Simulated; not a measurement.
**Ni: single-point calculation**

The run: single-point calculation of Ni (Fd-3m, 2 atoms in the cell). Method and program: DFT, PBE, plane waves, PAW, spin-polarised.

Figures and captions count atoms from 1; the log counts them from 0 in places.

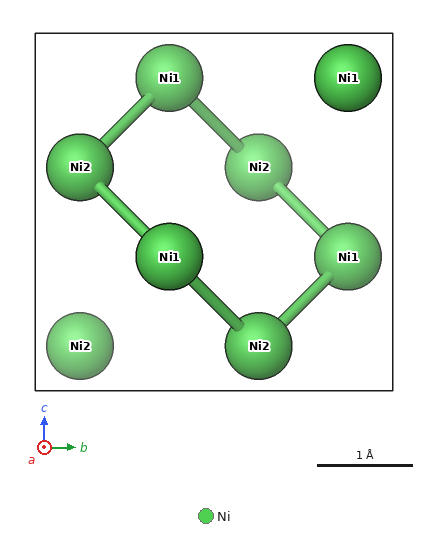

Fig. 1: The input geometry (ball-and-stick view of the cell 4 times as large as that of the calculation, set on its symmetry axes, along the a axis; atoms are numbered from 1 in the order of the input).

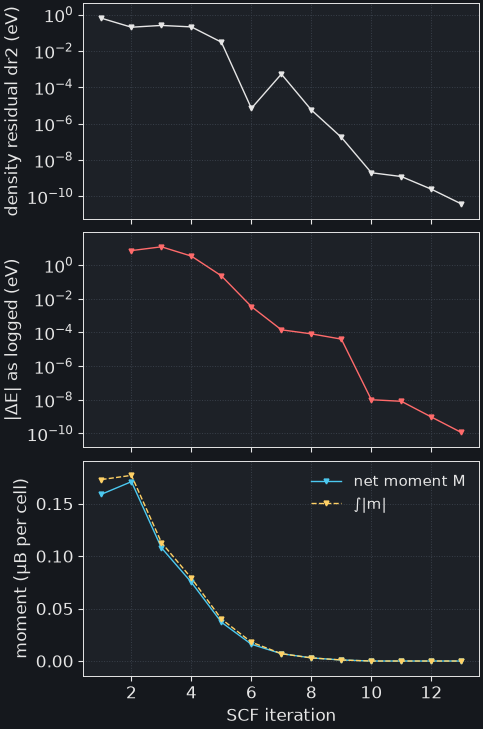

Fig. 2: Convergence of the self-consistent field: density residual dr2, size of the energy change and magnetic moment against the SCF iteration. The residual comes down, with one marked jump up, by a factor of about 80, at step 7. The net moment goes from 0.2 to 0.0 μB per cell, and ∫|m| falls to zero.

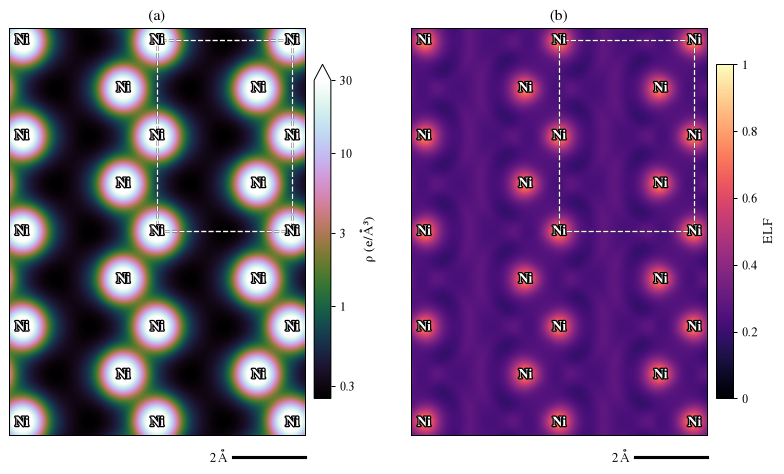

Fig. 3: (a) valence electron density; (b) ELF on the (011) plane of the conventional cell. The section cuts through Ni sites. Ni–Ni (1.63 Å): the density is about 2 e/Å³ at the midpoint; the ELF is about 0.25 at the midpoint (no shared electron pair). Away from the nuclei the density in this plane falls to 0.25 e/Å³ at its lowest. The strong features right at Ni lie inside the PAW spheres (semicore, d or f shells) and say nothing about bonding. Core electrons are frozen (PAW), so the fields are smoothed inside the atomic spheres.

These pictures come from the run below.

## Input
```yaml
crystal:
  lattice:
    - [0.0, 1.8807866981, 1.8807866981]
    - [1.8807866981, 0.0, 1.8807866981]
    - [1.8807866981, 1.8807866981, 0.0]
  atoms:
    - { symbol: Ni, position: [-0.125, -0.125, -0.125], spin: 1.0 }
    - { symbol: Ni, position: [0.125, 0.125, 0.125], spin: 1.0 }
magnetization:
  spin_polarized: true
kpoints:
  mp_grid: { grid: [21, 21, 21], shift: [0.5, 0.5, 0.5] }
  band_path:
    path:
      - [0.0, 0.0, 0.0]
      - [0.5, 0.0, 0.5]
      - [0.625, 0.25, 0.625]
      - [0.375, 0.375, 0.75]
      - [0.0, 0.0, 0.0]
      - [0.5, 0.5, 0.5]
      - [0.5, 0.25, 0.75]
      - [0.5, 0.0, 0.5]
    npoints: 8
scf:
  occupations: { method: fermi_dirac, width: 0.1 }
hamiltonian:
  xc: pbe
  pseudopotentials: { kind: paw }
output:
  forces: true
  stress: true
  eigenvalues: true
  populations: true
  write_density: true
  write_potential: true
  elf: true
  volumetric_format: npy
```

Launch command:
```bash
dft run input.yaml --threads 1 --pin off --max-ram 3072MiB --backend cpu --events-out ev --progress --plain --runs-dir out
```

## The program's output
```
Warning: crystal.symmetry: narrowed to the stabiliser of the k-point mesh — unitary ops 48 → 12; excluded 36 operations that carry a point of the 21×21×21 mesh (shift [0.5, 0.5, 0.5]) off the mesh (the run samples exactly the mesh kpoints.mp_grid names, as under crystal.symmetry.detect: false, and its converged state has the mesh's symmetry, not the crystal's; ε∞, the Born charges and the force constants of a linear response (`dielectric:` by the response, `phonons.method: dfpt`) are averaged over those of the crystal's operations that the state keeps within a tolerance, where `mesh_tensors`, `unaveraged_element` or `gamma_mean_max_change_ev_ang2` stands beside them; a row that `dielectric.field_direction` solves alone is averaged likewise, with nothing beside; a Γ-centred mesh of equal divisions is mapped onto itself by every operation and keeps the whole group, as does a half-shifted one under kpoints.further_shifts: images)
Engine: dft, x86_64-unknown-linux-gnu
Pseudopotentials: kind: paw
Pseudopotential: Ni, paw, valence charge 18, recommended cutoff 420 eV (normal), Ni.paw
Functional definition: PBE
  parameter kappa = 0.804
  parameter beta = 0.06672455060314922
  exchange = pbe_x(kappa = kappa, mu = beta*pi^2/3)
  correlation = pbe_c(beta = beta)
Crystal: 2 atoms, lattice volume = 13.306 Å³
Basis set: ecut = 420 eV, 259 PW (Γ), exchange–correlation on 36×36×36 points (8 copies of the dense FFT grid, shifted against one another)
Bands: 23, of which v1, the nominal top of the filled ones, is band 18 counted from 1 (17 counted from 0)
Symmetry: 12 space group operations
k-points: 891 of 9261
Non-local potential: Ni, projectors of the file, l = 0: 3, l = 1: 2, l = 2: 3, l = 3: 1
PAW form: soft (Blöchl's): semilocal exchange-correlation on the pseudo side does not see the compensation charge
PAW one-centre angular grid: Ni, 590 points (default); XC on 64 Gauss nodes
Initial density: superposition of atomic densities (chi_scale 0.1, normalization cell)
Starting moments: Σ|m| = 2 μB on 2 of 2 sites
Initial wavefunctions: pseudopotential atomic-orbital guess
Functional: x = pbe(κ = 0.804, μ = 0.2195149727645171), c = pbe(β = 0.06672455060314922)
iter 1 solved again at ethr=1.73e-3 eV; its pass at ethr=3.10e-3 eV (dr2=6.24e-1 eV) is discarded
SCF iter   1: F=—  HF=-11636.096996 eV  |F-HF|=—  |Δ(HF+E_count)|=         —  Δρ=2.06e-1 (↑2.06e-1 ↓1.37e-1)  dr2=6.26e-1  dr2_m=3.41e0  M=0.159 μB ∫|m|=0.173 μB  β_m=0.30  ethr=1.73e-3  ⟨swp⟩=1.0  Hψ=245860  notcnv=0
Mixer restart at iter 1: flushing history
preconditioner: auto → none  [metal: Δε(μ)=0.002 eV  Ē_g=13.861 eV  σ=0.100 eV  W_gap=0.00  n_scr=8 (ndim 8)  ℏωp=45.5 eV  f_vac=0.000  D(μ)=1.35/eV (n_scr^D=14)  sad-step TF]
SCF iter   2: F=—  HF=-11643.302426 eV  |F-HF|=—  |Δ(HF+E_count)|=    7.21e0  Δρ=1.42e-1 (↑9.54e-2 ↓1.42e-1)  dr2=2.01e-1  dr2_m=1.65e0  M=0.171 μB ∫|m|=0.177 μB  β_m=0.56  ethr=1.73e-3  ⟨swp⟩=2.0  Hψ=48066  notcnv=0
SCF iter   3: F=—  HF=-11655.413739 eV  |F-HF|=—  |Δ(HF+E_count)|=    1.21e1  Δρ=7.66e-2 (↑7.66e-2 ↓2.37e-2)  dr2=2.52e-1  dr2_m=2.65e-1  M=0.108 μB ∫|m|=0.113 μB  β_m=0.57  ethr=5.59e-4  ⟨swp⟩=3.9  Hψ=110142  notcnv=0  defer=1
SCF iter   4: F=—  HF=-11658.801211 eV  |F-HF|=—  |Δ(HF+E_count)|=    3.39e0  Δρ=3.40e-2 (↑1.94e-2 ↓3.40e-2)  dr2=2.09e-1  dr2_m=7.63e-3  M=0.075 μB ∫|m|=0.079 μB  β_m=0.75  ethr=5.59e-4  ⟨swp⟩=2.7  Hψ=85200  notcnv=0
SCF iter   5: F=—  HF=-11659.029829 eV  |F-HF|=—  |Δ(HF+E_count)|=   2.29e-1  Δρ=1.22e-2 (↑8.83e-3 ↓1.22e-2)  dr2=3.02e-2  dr2_m=3.74e-4  M=0.037 μB ∫|m|=0.040 μB  β_m=0.88  ethr=5.59e-4  ⟨swp⟩=2.4  Hψ=65607  notcnv=0
SCF iter   6: F=—  HF=-11659.026399 eV  |F-HF|=—  |Δ(HF+E_count)|=   3.43e-3  Δρ=1.57e-3 (↑1.32e-3 ↓1.57e-3)  dr2=6.90e-6  dr2_m=2.54e-4  M=0.016 μB ∫|m|=0.018 μB  β_m=0.94  ethr=8.39e-5  ⟨swp⟩=2.1  Hψ=67811  notcnv=0
SCF iter   7: F=—  HF=-11659.026543 eV  |F-HF|=—  |Δ(HF+E_count)|=   1.43e-4  Δρ=2.01e-3 (↑2.01e-3 ↓7.33e-4)  dr2=5.30e-4  dr2_m=5.71e-5  M=0.007 μB ∫|m|=0.007 μB  β_m=0.94  ethr=1.92e-8  ⟨swp⟩=3.5  Hψ=116708  notcnv=0
SCF iter   8: F=—  HF=-11659.026461 eV  |F-HF|=—  |Δ(HF+E_count)|=   8.21e-5  Δρ=2.38e-4 (↑2.38e-4 ↓6.63e-5)  dr2=5.62e-6  dr2_m=1.36e-6  M=0.003 μB ∫|m|=0.003 μB  β_m=0.97  ethr=1.92e-8  ⟨swp⟩=3.1  Hψ=93031  notcnv=0
SCF iter   9: F=—  HF=-11659.026420 eV  |F-HF|=—  |Δ(HF+E_count)|=   4.01e-5  Δρ=1.36e-4 (↑9.91e-5 ↓1.36e-4)  dr2=1.76e-7  dr2_m=1.65e-6  M=0.001 μB ∫|m|=0.001 μB  β_m=0.85  ethr=1.56e-8  ⟨swp⟩=2.2  Hψ=58071  notcnv=0
SCF iter  10: F=—  HF=-11659.026420 eV  |F-HF|=—  |Δ(HF+E_count)|=   1.01e-8  Δρ=3.64e-5 (↑3.17e-5 ↓3.64e-5)  dr2=1.98e-9  dr2_m=1.40e-7  M=0.000 μB ∫|m|=0.000 μB  β_m=0.93  ethr=4.89e-10  ⟨swp⟩=2.4  Hψ=73988  notcnv=0
SCF iter  11: F=—  HF=-11659.026420 eV  |F-HF|=—  |Δ(HF+E_count)|=   8.17e-9  Δρ=9.67e-6 (↑9.67e-6 ↓5.99e-6)  dr2=1.22e-9  dr2_m=7.39e-9  M=-0.000 μB ∫|m|=0.000 μB  β_m=0.87  ethr=5.50e-12  ⟨swp⟩=3.3  Hψ=96580  notcnv=0
SCF iter  12: F=—  HF=-11659.026420 eV  |F-HF|=—  |Δ(HF+E_count)|=  9.55e-10  Δρ=2.18e-6 (↑2.18e-6 ↓5.74e-7)  dr2=2.46e-10  dr2_m=2.17e-10  M=-0.000 μB ∫|m|=0.000 μB  β_m=0.82  ethr=3.38e-12  ⟨swp⟩=2.0  Hψ=64005  notcnv=0
SCF iter  13: F=-11659.026420 eV  HF=-11659.026420 eV  |F-HF|=2.73e-11  |Δ(HF+E_count)|=  1.15e-10  Δρ=3.58e-7 (↑3.58e-7 ↓3.39e-7)  dr2=3.81e-11  dr2_m=9.15e-14  M=0.000 μB ∫|m|=0.000 μB  ethr=1.00e-12  ⟨swp⟩=6.0  Hψ=242770  notcnv=0
SCF 1 converged in 13 iterations: F = -11659.026420 eV  dr2 = 3.81e-11
  greatest PAW one-centre occupation: 1.007 electrons in one spin orbital (limit 2), on the Ni atom at site 1 (counted from 0), in its partial waves of l = 1
WARN: the starting moments were not kept: the SCF closed with an absolute magnetisation of 1.9e-7 μB, where they sum to 2 μB in size (2 sites). That is at most 0.1 of that sum. Measured as dr2_m measures the in/out step, that magnetisation stands 1.3e-14 eV from none, at or under the dr2_threshold of 1.0e-7 eV: it is no larger than a step whose dr2_m would equal this threshold. The system may hold no moment; this SCF shows only that its start led to no more than that. To try another start: raise the starting moments (crystal.atoms[].spin, magnetization.per_species, magnetization.initial_magnetization, or on a non-collinear deck that types none of these the spinor_matrix: blocks that start its atoms; where the total moment is fixed, keep their sum and leave initial_magnetization as it is; typed ones take the place of any that the run laid by itself, positive ones on a crystal's lanthanoids without a Hubbard term where scf.initial_density.shell_occupations: [] is typed) or, if the notice of its spin-set hold's release reads "site moments contracting" or "site moments show no strong build", lengthen the hold (scf.mixing.spin_hold: { on: { confirm: 4 } }). Each may lead to a state that holds a moment. A second SCF, from the converged charge density, with the starting moments and any scf.initial_density.shell_occupations laid on it anew, would have followed, and was not run: the deck does not ask for one (magnetization.retry_lost_moments is false, the default). To let it run, set magnetization.retry_lost_moments: true and run the deck again, where that key's refused combinations let it; where memory then withholds it, that run's warning says so.
NSCF: frozen V_eff on 57 k-points
SCF converged after 13 iterations
Magnetization: 0.0000 μB (18.0000 up, 18.0000 down)
Absolute magnetization: 0.0000 μB (∫|ρ↑−ρ↓|, with the PAW one-centre terms)
Spin contamination: 0.0000 ħ² per cell (⟨S²⟩ above its minimum at these occupations)
Per-site moments (μB) at R_I (Å): [(-3.312322051379718e-8, 0.671883737107462), (-3.3123220118393066e-8, 0.671883737107462)]
Free energy (F): -11659.026420 eV
Harris-Foulkes:  -11659.026420 eV  (|F-HF|=2.73e-11)
Internal energy: -11658.936330 eV  (E = F + TS)
E sigma→0 (E₀):  -11658.981375 eV
Entropy (-TS):   -0.090090 eV (-45.045 meV/atom)
Fermi energy:    33.737045 eV
--- Per-component energies (eV) ---
  E_band       = -132.089142
  E_kinetic    = 608.222902
  E_local      = -6154.036360  (includes V_loc(G=0)·N_el)
  E_nonlocal   = 1328.258262
  E_hartree    = 2706.258189
  E_xc         = -180.068959
  E_vxc        = -232.981370  (∫ρ·V_xc dr)
  E_paw        = -3286.317544  (= ΣΔE_a)
  E_vpaw       = -1094.069191  (= ΣTr[D̂ρ^β])
  E_aug_tail   = 0.000888  (compensation charges beyond the density's cutoff)
  E_ewald      = -6681.253708
  E_smearing   = -0.090090  (= −TS)
  E_closure    = 0.000000  (closes the sum)
  Σ components = -11659.026420   (vs F -11659.026420, Δ=0.00e0)
--- Forces (eV/Å), atoms counted from 1 ---
  atom   1  Ni    -0.00001121    -0.00001121    -0.00001121
  atom   2  Ni     0.00001121     0.00001121     0.00001121
  max |Σ_I F_I| component: 3.70e-17 eV/Å
--- Stress (GPa, compression-positive) ---
      644.888095      -0.081976      -0.081976
       -0.081976     644.888095      -0.081976
       -0.081976      -0.081976     644.888095
  P = ⅓ Tr σ = 644.8881 GPa (6448.881 kbar)
--- Band table (eV; the first three rows and the last of 1782) ---
  k-point 0 ↑: bands = ["-73.8541", "-71.1554", "-34.3347", "-34.3347", "-34.3331", "-31.9999", "-31.9980", "-31.9980", "20.5340", "24.5225", "24.5225", "26.1061", "26.1232", "26.1232", "30.0719", "30.0815", "30.0815", "33.7242", "33.7242", "52.9214", "53.5917", "53.5917", "54.4516"]
  k-point 1 ↑: bands = ["-73.8404", "-71.1720", "-34.3534", "-34.3419", "-34.3311", "-32.0016", "-31.9906", "-31.9790", "20.6424", "24.4264", "24.5207", "26.1112", "26.1660", "26.2471", "29.9846", "30.0415", "30.1067", "33.6949", "33.7462", "51.6392", "52.9755", "53.6740", "54.8669"]
  k-point 2 ↑: bands = ["-73.8065", "-71.2127", "-34.3854", "-34.3648", "-34.3333", "-31.9980", "-31.9664", "-31.9459", "20.9067", "24.3016", "24.4616", "26.1240", "26.3100", "26.4463", "29.8132", "29.9873", "30.1072", "33.6634", "33.7642", "49.8398", "52.4377", "53.5242", "54.2749"]
  k-point 890 ↓: bands = ["-73.2239", "-71.8787", "-34.6601", "-34.6601", "-34.4296", "-31.8818", "-31.6556", "-31.6556", "24.3009", "24.8661", "24.8661", "25.7099", "25.7099", "26.4960", "30.0540", "31.4723", "31.4723", "33.0748", "33.0748", "36.7033", "49.9050", "51.7877", "51.7877"]
--- Löwdin populations: 2 sites ---
  site symbol       q [e]    m [muB]
     0     Ni     17.8339     0.0000
     1     Ni     17.8339     0.0000
  spilling = 0.009225 (of n_electrons = 36.000000)
```

## File populations.tsv
```
# site	symbol	l	j	q_up	q_dn
# orbitals = lowdin
# n_electrons = 36.000000
# spilling = 0.009225
0	Ni	0_3S	-	0.983063	0.983063
0	Ni	0_4S	-	0.471546	0.471546
0	Ni	1_3P	-	2.990635	2.990635
0	Ni	2_3D	-	4.471729	4.471729
1	Ni	0_3S	-	0.983063	0.983063
1	Ni	0_4S	-	0.471546	0.471546
1	Ni	1_3P	-	2.990635	2.990635
1	Ni	2_3D	-	4.471729	4.471729
```

## File rho_z.tsv
```
# z_ang	rho[e/angstrom^3]	rho_spin[e/angstrom^3]
# format = dft-planar-average/11
# lattice	0.000000000	1.880786698	1.880786698
# lattice	1.880786698	0.000000000	1.880786698
# lattice	1.880786698	1.880786698	0.000000000
# sites	2
# site	28	-0.470196675	-0.470196675	-0.470196675
# site	28	0.470196675	0.470196675	0.470196675
0.000000	4.685702e0	-2.613370e-9
0.147769	4.792778e0	-8.577960e-10
0.295537	4.803507e0	5.890294e-9
0.443306	4.246600e0	1.863686e-8
0.591074	3.170673e0	3.444483e-8
0.738843	2.056472e0	4.891642e-8
0.886611	1.256836e0	5.962961e-8
1.034380	8.080355e-1	6.654678e-8
1.182148	6.010603e-1	7.051421e-8
1.329917	5.420834e-1	7.185998e-8
1.477686	6.010603e-1	7.051421e-8
1.625454	8.080355e-1	6.654678e-8
1.773223	1.256836e0	5.962961e-8
1.920991	2.056472e0	4.891642e-8
2.068760	3.170673e0	3.444483e-8
2.216528	4.246600e0	1.863686e-8
2.364297	4.803507e0	5.890294e-9
2.512065	4.792778e0	-8.577960e-10
```

## File v_z.tsv
```
# z_ang	v_es[eV]	v_tot_up[eV]	v_tot_dn[eV]
# format = dft-planar-average/11
# xc	pbe
# density_cutoff_ev	1680
# datasets	Ni=:simpson_from_first_knot:soft
# lattice	0.000000000	1.880786698	1.880786698
# lattice	1.880786698	0.000000000	1.880786698
# lattice	1.880786698	1.880786698	0.000000000
# sites	2
# site	28	-0.470196675	-0.470196675	-0.470196675
# site	28	0.470196675	0.470196675	0.470196675
0.000000	-5.378648e-1	-1.784582e1	-1.784582e1
0.147769	3.327263e-1	-1.686268e1	-1.686268e1
0.295537	2.785879e0	-1.404940e1	-1.404940e1
0.443306	6.394533e0	-9.828349e0	-9.828349e0
0.591074	1.060035e1	-4.807669e0	-4.807668e0
0.738843	1.486452e1	3.498296e-1	3.498304e-1
0.886611	1.885226e1	5.152733e0	5.152734e0
1.034380	2.245452e1	9.395174e0	9.395175e0
1.182148	2.523440e1	1.255753e1	1.255753e1
1.329917	2.631796e1	1.375526e1	1.375526e1
1.477686	2.523440e1	1.255753e1	1.255753e1
1.625454	2.245452e1	9.395174e0	9.395175e0
1.773223	1.885226e1	5.152733e0	5.152734e0
1.920991	1.486452e1	3.498296e-1	3.498304e-1
2.068760	1.060035e1	-4.807669e0	-4.807668e0
2.216528	6.394533e0	-9.828349e0	-9.828349e0
2.364297	2.785879e0	-1.404940e1	-1.404940e1
2.512065	3.327263e-1	-1.686268e1	-1.686268e1
```

## Results in brief

| quantity | value |
| --- | --- |
| outcome | converged |
| space group (tolerance 0.01 Å) | Fd-3m (227) |
| electrons treated | 36 |
| free energy | −11659.0264 eV |
| Fermi energy | 33.737 eV |
| net moment of the cell | 0.00 μB |
| integrated absolute moment | 0.00 μB |
| pressure | 644.89 GPa |
| largest force (length of the vector) | under 0.001 eV/Å |
| hardware | 1 thread of Intel Xeon (Granite Rapids), 192 GiB of memory available, shared host |
| wall time | 38 s |
| peak memory | 0.77 GiB |

Settings chosen away from the usual ones: kpoints.mp_grid.grid = [21, 21, 21], kpoints.mp_grid.shift = [0.5, 0.5, 0.5]. The program warns: some starting moments were not kept; the k-point mesh lowers the symmetry that the run can use. The cell is under a pressure of 645 GPa at this level, so it is not at its equilibrium volume.
